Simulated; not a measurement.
# Resistance against thickness: Au(100) / Pt(100) / Au(100)

Runs of an Au(100) / Pt(100) / Au(100), by PBEsol; each point is a run of its own. All parts share one lattice in the plane, so those that would have another are stretched or squeezed there. The atoms stand where they were built, without relaxation. Spin–orbit coupling is left out.

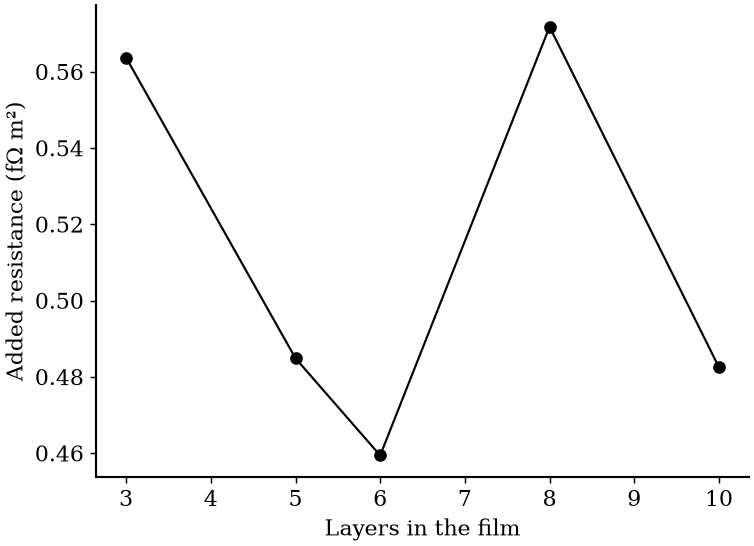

The resistance hardly depends on the thickness: it stays between 0.46 and 0.57 fΩ m². So it comes from the two interfaces rather than from the film itself. This is what the junction has beyond the resistance of the perfect lead, a small difference of large numbers; by the program's own error estimates single points can be off by 0.1 fΩ m².

| Layers in the film | Added resistance (fΩ m²) |
| --- | --- |
| 3 | 0.564 |
| 5 | 0.485 |
| 6 | 0.459 |
| 8 | 0.572 |
| 10 | 0.483 |

Values given without a source come from calculations.

Wall times in the study that this comes from, which may hold more runs than are used here (SCF and transmission, PBEsol, cutoff 420 eV), all on 4 threads of Arm Neoverse V2, shared host:

| formula | atoms | k-mesh | wall time |
| --- | --- | --- | --- |
| Pt3Au8 | 11 | 13×13×2 | 4 min |
| Pt5Au8 | 13 | 13×13×1 | 1.9 min |
| Pt3Au4 | 14 | 13×13×1 | 73 s |
| PtAu | 16 | 13×13×1 | 92 s |
| Pt5Au4 | 18 | 13×13×1 | 1.8 min |
